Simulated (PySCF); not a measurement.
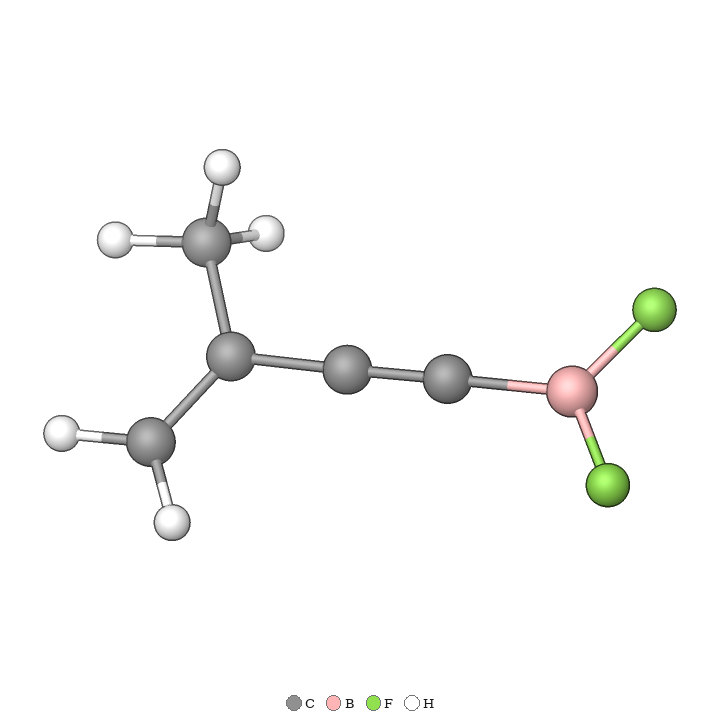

Computed geometry: GFN2-xTB optimisation. No frequency run is at hand to confirm it as a minimum. Method: B3LYP/pcJ-1, gas phase (PySCF 2.14.0).

Question: Estimate the dipole moment.

Answer: 3.45 D.

Question: Give the HOMO energy (Kohn–Sham orbital) at this level.

Answer: −7.39 eV.

Question: What is the LUMO energy (Kohn–Sham orbital)?

Answer: −2.15 eV.

The geometry is semi-empirical. Around B such bond lengths and angles can be off by a tenth of an ångström or more and by several degrees, and values that hang on the shape move with them.

Cost: the B3LYP/pcJ-1 indirect spin-spin coupling run behind this (13 atoms in its input) took 50 s on one thread of Intel Xeon 6975P-C, with a peak memory of 1 GiB. The host was shared with other jobs, which can slow a run.
